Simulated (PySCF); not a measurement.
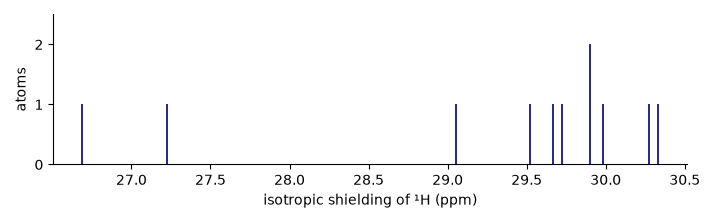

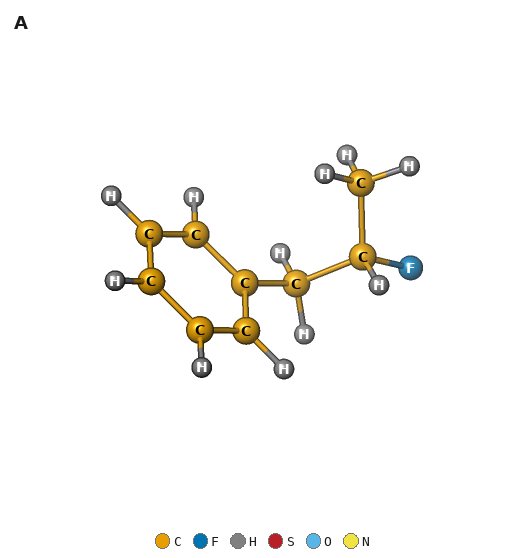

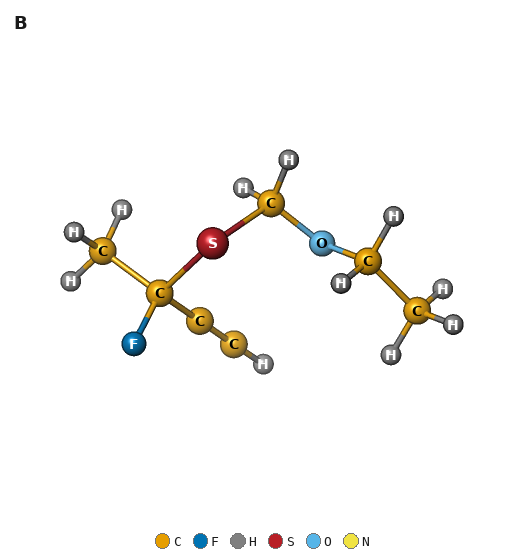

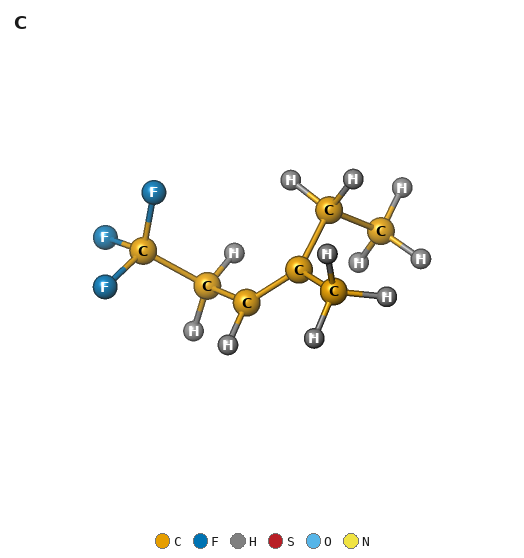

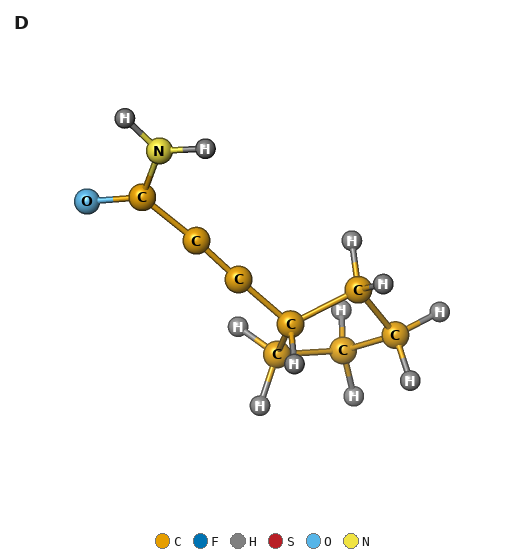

The sticks are computed shieldings of one of the molecules, for one fixed geometry (GFN2-xTB) with near-equal lines merged to their mean. Low shielding means a high chemical shift. Method: GIAO PBE0/pcSseg-1 NMR shielding, non-relativistic, gas phase (PySCF 2.14.0).

Which molecule gives this pattern?

Answer. D, `NC(=O)C#CC1CCCC1`. Its 11 H atoms give lines at 26.69, 27.22, 29.05, 29.52, 29.67, 29.72, 29.90 (2 atoms), 29.98, 30.27, 30.33 ppm.

Time and hardware: 4 timed runs behind this (PBE0/pcSseg-1 NMR shielding; inputs of 21 atoms) took 47 to 51 s of wall time each, on one thread (processor not recorded).
